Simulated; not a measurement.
# Band structure of MoSe₂

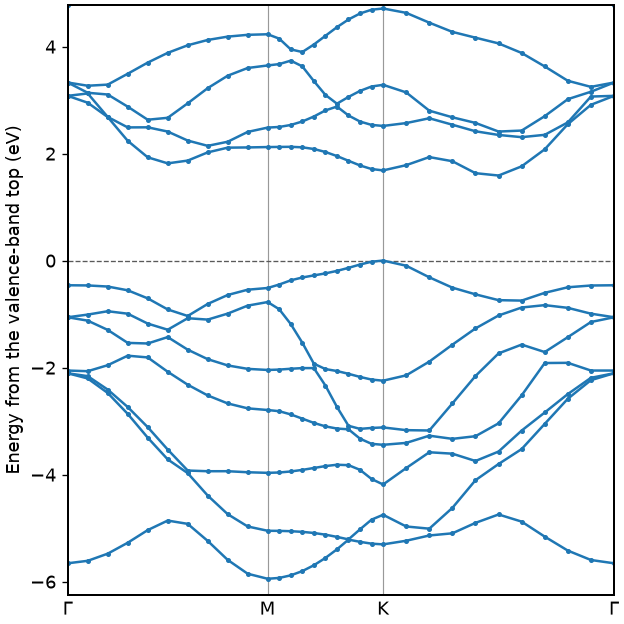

A single layer of MoSe₂ with a hexagonal cell, 3.3 Å from its lowest to its highest nuclei; a = 3.236 Å in the plane. These bands were computed with PBEsol (a plane-wave cutoff of 420 eV and 6 × 6 × 1 k-points). Dots are the computed points. Zero is the top of the valence band.

On the lines shown, the highest filled state is at K, the lowest empty one between K and Γ (about 50 % of the way from K). The gap between them is 1.59 eV and indirect; the smallest vertical gap is 1.68 eV, at K. The uppermost set of filled bands, seven in number, spans 5.9 eV on these lines. Gaps from PBEsol tend to fall short of measured ones, often by a third or more. Spin–orbit coupling isn't included.

| point | highest filled (eV) | lowest empty (eV) | difference (eV) |
| --- | --- | --- | --- |
| Γ | −0.46 | 3.08 | 3.54 |
| M | −0.51 | 2.12 | 2.63 |
| K | 0.00 | 1.68 | 1.68 |

The run (SCF and bands, PBEsol, MoSe2, 3 atoms, k-mesh 6×6×1, cutoff 420 eV) took 5.8 s on 4 threads of Arm Neoverse V1, shared host.
